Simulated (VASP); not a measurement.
# How biaxial strain in the (111) plane changes TaN (Fm-3m)

Wanted: the elastic response of TaN to biaxial strain in the (111) plane, with a fit that predicts a row left out.

Calculated with VASP 6.6.1; PBEsol; plane waves and PAW (Ta_pv, N); cell typed or built by script, in the first sound run; inputs show where later runs differ.

## (1) The structure

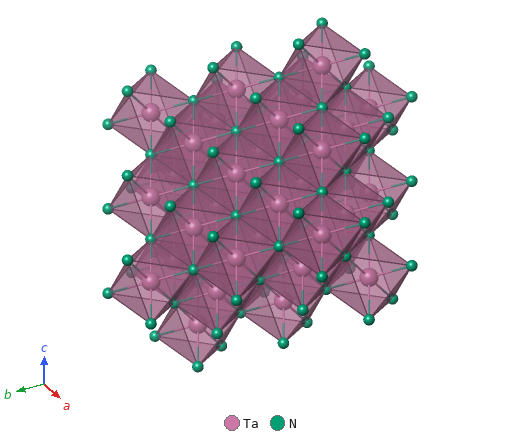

The cell as given, from a free direction (tantalum pink, nitrogen teal). 1×2×2 cells are drawn. This picture shows the conventional cell, with its axes. Some periodic images of atoms are drawn too.

Structure file:

```xyz
2
Lattice="0.0000 2.1950 2.1950 2.1950 0.0000 2.1950 2.1950 2.1950 0.0000" Properties=species:S:1:pos:R:3 pbc="T T T"
Ta    0.0000    0.0000    0.0000
N     2.1950    2.1950    2.1950
```

## (2) Relax the crystal, PBEsol

The series starts from the cell that this level prefers, so that zero strain is near zero stress.

Level: PBEsol; plane waves and PAW (Ta_pv, N); cell typed or built by script.

Input file INCAR:

```
SYSTEM = TaN
PREC = Accurate
ENCUT = 600
EDIFF = 1E-07
NELM = 120
ISMEAR = 1
SIGMA = 0.15
LREAL = .FALSE.
ALGO = Normal
GGA = PS
NBANDS = 14
LASPH = .TRUE.
LORBIT = 11
LWAVE = .FALSE.
LCHARG = .FALSE.
KPAR = 8
IBRION = 2
NSW = 40
ISIF = 3
EDIFFG = -0.005
POTIM = 0.4
```

Input file POSCAR:

```
TaN
1.0
    0.0000000000      2.1950000000      2.1950000000
    2.1950000000      0.0000000000      2.1950000000
    2.1950000000      2.1950000000      0.0000000000
Ta N
1 1
Direct
    0.0000000000      0.0000000000      0.0000000000
    0.5000000000      0.5000000000      0.5000000000
```

Input file KPOINTS:

```
Automatic mesh
0
Gamma
20 20 20
0 0 0
```

Potentials, in the order of the species: Ta_pv and N (PBE family, release 64).

Started as:

```
mpirun -np 8 vasp_std
```

Log:

```text
[banner, memory and clock lines left out]
running    8 mpi-ranks, on    1 nodes
[...]
|                                                                             |
|           W    W    AA    RRRRR   N    N  II  N    N   GGGG   !!!           |
|           W    W   A  A   R    R  NN   N  II  NN   N  G    G  !!!           |
|           W    W  A    A  R    R  N N  N  II  N N  N  G       !!!           |
|           W WW W  AAAAAA  RRRRR   N  N N  II  N  N N  G  GGG   !            |
|           WW  WW  A    A  R   R   N   NN  II  N   NN  G    G                |
|           W    W  A    A  R    R  N    N  II  N    N   GGGG   !!!           |
|                                                                             |
|     For optimal performance we recommend to set                             |
|       NCORE = 2 up to number-of-cores-per-socket                            |
|     NCORE specifies how many cores store one orbital (NPAR=cpu/NCORE).      |
|     This setting can greatly improve the performance of VASP for DFT.       |
[...]
DAV:   7    -0.232131383590E+02    0.22749E-06   -0.36585E-08  6616   0.212E-03    0.264E-04
DAV:   8    -0.232131383785E+02   -0.19511E-07   -0.22880E-09  4382   0.608E-04
   2 F= -.23213138E+02 E0= -.23213280E+02  d E =0.254945E-02
 trial-energy change:    0.002549  1 .order    0.002638   -0.007090    0.012366
 step:   0.3708(harm=  0.3644)  dis= 0.00000  next Energy=   -23.217007 (dE=-0.132E-02)
[...]
N       E                     dE             d eps       ncg     rms          rms(c)
DAV:   1    -0.232281091197E+02   -0.14971E-01   -0.36160E-01  7576   0.709E+00    0.122E+00
DAV:   2    -0.232193375343E+02    0.87716E-02   -0.10354E-02  8626   0.107E+00    0.497E-01
DAV:   3    -0.232170017317E+02    0.23358E-02   -0.62927E-03  8794   0.836E-01    0.858E-02
DAV:   4    -0.232170115009E+02   -0.97692E-05   -0.55372E-05  8310   0.831E-02    0.462E-02
DAV:   5    -0.232170145287E+02   -0.30278E-05   -0.14285E-05  9934   0.389E-02    0.889E-03
DAV:   6    -0.232170143010E+02    0.22774E-06   -0.65631E-07  8756   0.822E-03    0.279E-03
DAV:   7    -0.232170143867E+02   -0.85752E-07   -0.16790E-08  5906   0.136E-03
   3 F= -.23217014E+02 E0= -.23217156E+02  d E =-.132656E-02
[...]
reached required accuracy - stopping structural energy minimisation
```

Elapsed: 53 s, on 8 MPI ranks of AMD EPYC 7R43, shared host; peak memory 1.8 GiB; 6.9 min of CPU time.

Lines that name or quote the potential files are left out of all logs, and their timing lines are given in words.

From OUTCAR (step 2):

```text
  Total       -0.0004286     -0.0004286     -0.0004286     -0.0000000     -0.0000000      0.0000000
  in kB       -0.0327085     -0.0327085     -0.0327085     -0.0000000     -0.0000000      0.0000000
  external PRESSURE =      -0.0327085 kB  Pullay stress =       0.0000000 kB

 POSITION                                       TOTAL-FORCE (eV/Angst)
 -----------------------------------------------------------------------------------
      0.00000      0.00000      0.00000        -0.000000      0.000000     -0.000000
      2.18950      2.18950      2.18950         0.000000     -0.000000      0.000000
 -----------------------------------------------------------------------------------
    total drift:                                0.000000      0.000000      0.000000

  FREE ENERGIE OF THE ION-ELECTRON SYSTEM (eV)
  ---------------------------------------------------
  free  energy   TOTEN  =       -23.2170143867 eV

  energy  without entropy=      -23.2174388039  energy(sigma->0) =      -23.21715586

 reached required accuracy - stopping structural energy minimisation

[... 3 further parts left out ...]
[key lines of the parts left out:]
E-fermi :   9.5104
```

Numbers from this step:

* energy(sigma→0) of the program: -23.2172 eV
* stress, compression positive: 0.00 along [111], 0.00 across it (mean), GPa
* volume: 20.993 Å³
* ionic steps: 3

## (3) Strain along the normal, PBEsol

One member in full: the plane is strained by 1 %, and the strain along the normal is moved by secant steps until the normal stress is under 0.012 GPa or five steps are spent; the atoms relax at each step.

This step took 3 runs, each at a new trial strain with the atoms of the one before; the last is shown.

Level: PBEsol; plane waves and PAW (Ta_pv, N); cell typed or built by script.

INCAR, as its differences from that of step 2:

```diff
@@ -15,7 +15,7 @@
 LCHARG = .FALSE.
-KPAR = 8
-IBRION = 2
-NSW = 40
-ISIF = 3
-EDIFFG = -0.005
-POTIM = 0.4
+KPAR = 2
+IBRION = 1
+NSW = 25
+ISIF = 2
+EDIFFG = -0.004
+POTIM = 0.3
```

Input file POSCAR:

```
TaN
1.0
   -0.0324319490      2.1789669570      2.1789669570
    2.1789669570     -0.0324319490      2.1789669570
    2.1789669570      2.1789669570     -0.0324319490
Ta N
1 1
Direct
    0.0000000000      0.0000000000      0.0000000000
    0.5000000000      0.5000000000      0.5000000000
```

KPOINTS is that of step 2.

Started as:

```
mpirun -np 2 vasp_std
```

Log:

```text
[banner, memory and clock lines left out]
running    2 mpi-ranks, on    1 nodes
[...]
[... a notice as in an earlier step ...]

 LDA part: xc-table for (Slater+PW92), standard interpolation
 POSCAR, INCAR and KPOINTS ok, starting setup
[...]
entering main loop
       N       E                     dE             d eps       ncg     rms          rms(c)
DAV:   1     0.105397775315E+03    0.10540E+03   -0.95307E+03 21868   0.133E+03
DAV:   2    -0.222728599492E+02   -0.12767E+03   -0.12103E+03 26902   0.345E+02
DAV:   3    -0.259801052222E+02   -0.37072E+01   -0.36520E+01 25846   0.580E+01
DAV:   4    -0.260013300560E+02   -0.21225E-01   -0.21205E-01 25104   0.451E+00
[...]
DAV:  12    -0.232117788254E+02    0.18364E-07   -0.35304E-06 28786   0.196E-02    0.185E-03
DAV:  13    -0.232117787001E+02    0.12529E-06   -0.11559E-07 19314   0.303E-03    0.714E-04
DAV:  14    -0.232117786881E+02    0.12024E-07   -0.66515E-09 14030   0.105E-03
   1 F= -.23211779E+02 E0= -.23211808E+02  d E =-.232118E+02
 BRION: g(F)=  0.662E-59 g(S)=  0.000E+00
 reached required accuracy - stopping structural energy minimisation
```

The job ended after 3.2 min (2 MPI ranks; peak memory 0.74 GiB).

OUTCAR, selected parts (step 3):

```text
  Total       -0.3490218     -0.3490218     -0.3490218      0.1743927      0.1743927      0.1743927
  in kB      -26.4358007    -26.4358007    -26.4358007     13.2089493     13.2089493     13.2089493
  external PRESSURE =     -26.4358007 kB  Pullay stress =       0.0000000 kB

 POSITION                                       TOTAL-FORCE (eV/Angst)
 -----------------------------------------------------------------------------------
      0.00000      0.00000      0.00000        -0.000000      0.000000      0.000000
      2.16275      2.16275      2.16275         0.000000     -0.000000     -0.000000
 -----------------------------------------------------------------------------------
    total drift:                                0.000000      0.000000      0.000000

  FREE ENERGIE OF THE ION-ELECTRON SYSTEM (eV)
  ---------------------------------------------------
  free  energy   TOTEN  =       -23.2117786881 eV

  energy  without entropy=      -23.2118676591  energy(sigma->0) =      -23.21180835

[... 1 part as in an earlier step ...]

[... 3 further parts left out ...]
[key lines of the parts left out:]
E-fermi :   9.4163
```

This run gave:

* energy(sigma→0) of the program: -23.2118 eV
* stress, compression positive: 0.00 along [111], -3.96 across it (mean), GPa
* ionic steps: 1

## (4) The table

The other members went through these steps as far as the tables show, with the same cutoff and, step by step, the same mesh; 24 runs are not shown. The session took 2.7 core hours (wall time by ranks) on a shared machine.

```tsv
in-plane strain (%)	strain along the normal (%)	in-plane stress, tension positive (GPa)	energy above the unstrained row (meV/atom)
-2.000	2.895	-6.823	10.412
-1.500	2.048	-5.630	6.206
-1.000	1.297	?	?
-0.500	0.626	-2.074	0.773
0	0.000	-0.002	0.000
0.500	-0.614	2.019	0.613
1.000	-1.222	3.964	2.545
1.500	-1.843	5.734	5.733
2.000	-2.503	7.209	10.002
```

## (5) A fit to the known rows

A least-squares parabola through the 8 rows shown, with e the strain in %: stress = 0.04099 e² + 3.647 e + 0.02207 (GPa), r.m.s. residual 0.23 GPa.

For the withheld row, e = -1, the fit gives -3.584 GPa.

## (6) Prediction against calculation

The calculation gives -4.013 GPa, so the prediction is 0.429 GPa too high, within twice the residual of the fit.

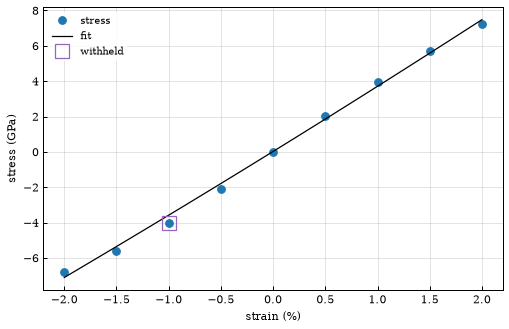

The rows, the fit and the withheld row.

Slopes at zero strain, from cubics through all rows: strain ratio -1.230, stress over strain 415 GPa.

## (7) Summary of results

| Property | Result |
| --- | --- |
| error of the predicted stress | 0.429 GPa |
| ratio of normal to in-plane strain | -1.230 |
| biaxial modulus | 415 GPa |

In words: As a check, the curvature of the energy gives 425 GPa for the same modulus (energy per volume = M × strain²), 2 % from the slope of the stress. The energy also has a linear term worth 0.16 GPa that the stress column lacks, a mark of the finite basis or of the smearing. These are static values: temperature and zero-point motion are left out. In a metal the slopes also depend on mesh and smearing, which were held through the series.

[Lines on the potential files, build, host, timing and source positions are cut from VASP's logs without a mark.]

[Logs are printed without paths, hosts, clocks, repeated set-up lines and the standing remarks that a program may print on its own settings, such as how far it seeks lower states.]

[Hosts, paths, dates, database ids (printed as entryN), source tags and the programs' standing remarks are cut or masked in the printed files.]

[In band tables of VASP the shares of atoms and orbitals are scaled to a sum of 1 inside the atoms' spheres.]
